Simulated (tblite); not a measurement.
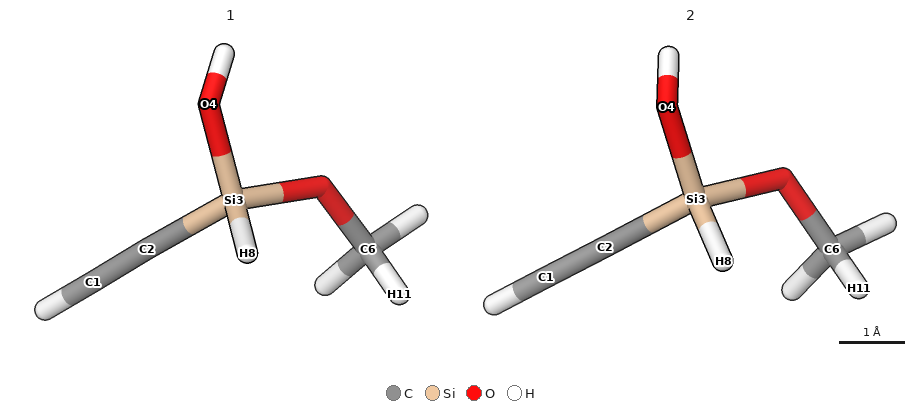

Two geometries of C3H6O2Si, drawn at one scale. One is the start of a relaxation, the other its converged end. A stick model, seen from a free direction.

Theory: GFN2-xTB geometry optimisation, gas phase in tblite. 

> Which of the two is the end point?

Structure 1 is the relaxed one. An H atom moves most after the best rigid fit: 0.36 Å. Largest moves by element: H 0.36 Å, O 0.20 Å, C 0.14 Å, Si 0.10 Å. Some distances before and after: O–Si 1.673 → 1.630 Å, O–Si 1.647 → 1.618 Å, C–O 1.418 → 1.392 Å, H–Si 1.481 → 1.457 Å. Bond angles that change, for instance: Si–O–C 118.7° → 127.8°, O–Si–H 107.8° → 113.9°, Si–O–H 115.1° → 120.2°. The energy falls by 3.05 kcal/mol in 66 geometry steps. The run took 0.34 s on 1 thread of Arm Neoverse V1, with other jobs on the host.
